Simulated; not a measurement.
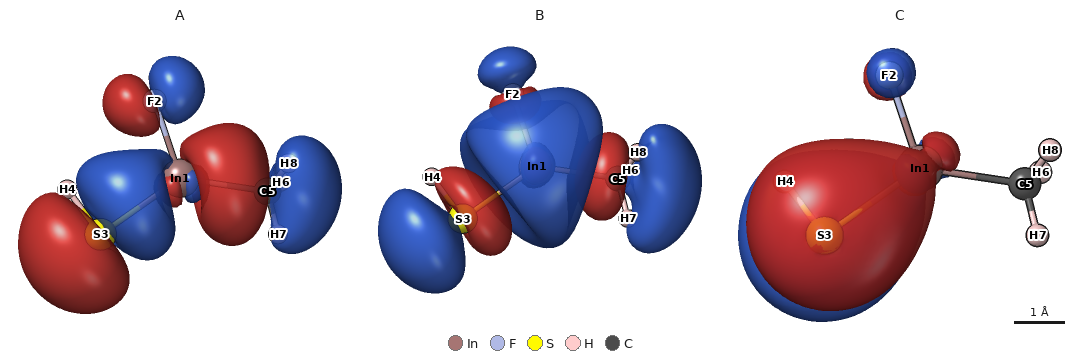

Figure. CH4FInS. Three frontier orbitals at ±0.05 Å⁻³ᐟ² (blue and red are the two phases), in no order.

The reactant side of a reaction path; geometry: PBE0-D4/def2-TZVP; core potentials replace the inner electrons of In.

Theory: RKS PBE0-D4/def2-TZVPP.

Input file:

```
crystal:
  periodic: [false, false, false]
  atoms:
    - {symbol: In, position_ang: [0.208730, -0.478394, 0.158344]}
    - {symbol: F, position_ang: [1.870614, -0.638104, 1.191016]}
    - {symbol: S, position_ang: [-0.608967, -2.671880, -0.194658]}
    - {symbol: H, position_ang: [0.429513, -3.195341, 0.480664]}
    - {symbol: C, position_ang: [-0.403892, 1.491557, -0.350528]}
    - {symbol: H, position_ang: [-0.679024, 2.017810, 0.563658]}
    - {symbol: H, position_ang: [-1.252658, 1.467947, -1.031411]}
    - {symbol: H, position_ang: [0.435586, 2.006503, -0.817086]}
basis:
  gaussian: {orbitals: def2-TZVPP}
hamiltonian: {xc: pbe0, dispersion: d4}
output: {orbitals: {seedname: orbitals}}
```

Command:

```sh
dft run in.yaml --threads 4 --pin off --events-out ev --progress --plain --max-ram 9574MiB
```

### Which picture is the HOMO−1, the HOMO and the LUMO?

A is the HOMO−1 (−8.37 eV). Its weight (Hirshfeld) is mainly on S3 (about 40 %), C5 (about 20 %), In1 (about 15 %) and F2 (about 10 %). C is the HOMO (−7.67 eV). Its weight (Hirshfeld) is mainly on S3 (about 85 %) and In1 (about 10 %); largely a lone pair of S3. B is the LUMO (−1.22 eV). Its weight (Hirshfeld) is mainly on In1 (about 45 %), S3 (about 20 %), C5 (about 15 %) and F2 (about 5 %).

### What is the HOMO–LUMO gap?

6.45 eV between the orbital energies.

The PBE0-D4/def2-TZVPP run behind this (8 atoms in its input) took 2.1 s of wall time on 4 threads of Arm Neoverse V2. The host was shared, and the program was a development build.
